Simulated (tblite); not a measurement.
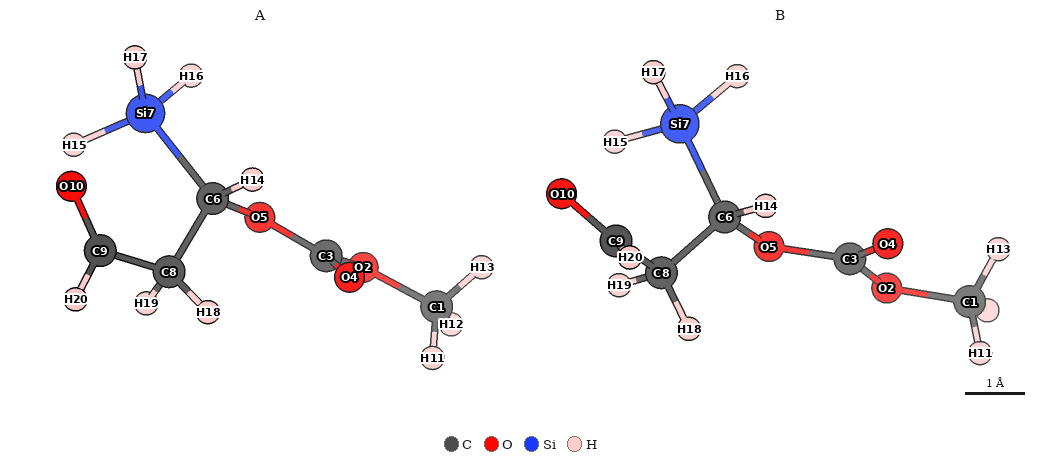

Two geometries of C$_{5}$H$_{10}$O$_{4}$Si, drawn at one scale. One is the start of a relaxation, the other its converged end. The picture is a ball-and-stick view, seen at a tilt.

Computed with GFN2-xTB geometry optimisation, gas phase in tblite 0.8.0. 

**Which one is relaxed?**

Structure A is the relaxed one. The atom that moves furthest after the best rigid fit is H20 (1.15 Å). Largest moves by element: H 1.15 Å, O 0.66 Å, C 0.47 Å, Si 0.30 Å. Some distances before and after: Si7–O10 3.056 → 2.606 Å, C6–Si7 1.854 → 1.926 Å, C3–O5 1.391 → 1.327 Å, C3–O4 1.249 → 1.200 Å. Bond angles that change, for instance: O2–C3–O5 117.7° → 108.7°, C6–Si7–H16 111.3° → 103.0°, C8–C9–H20 121.7° → 115.2°. Among other motions, groups turn about C8–C9 by about 65°, O5–C6 by about 40°, C1–O2 by about 30°. The energy falls by 0.918 eV in 169 geometry steps. The run took 2 s on 1 thread of Intel(R) Xeon(R) Platinum 8488C, with other jobs on the host.
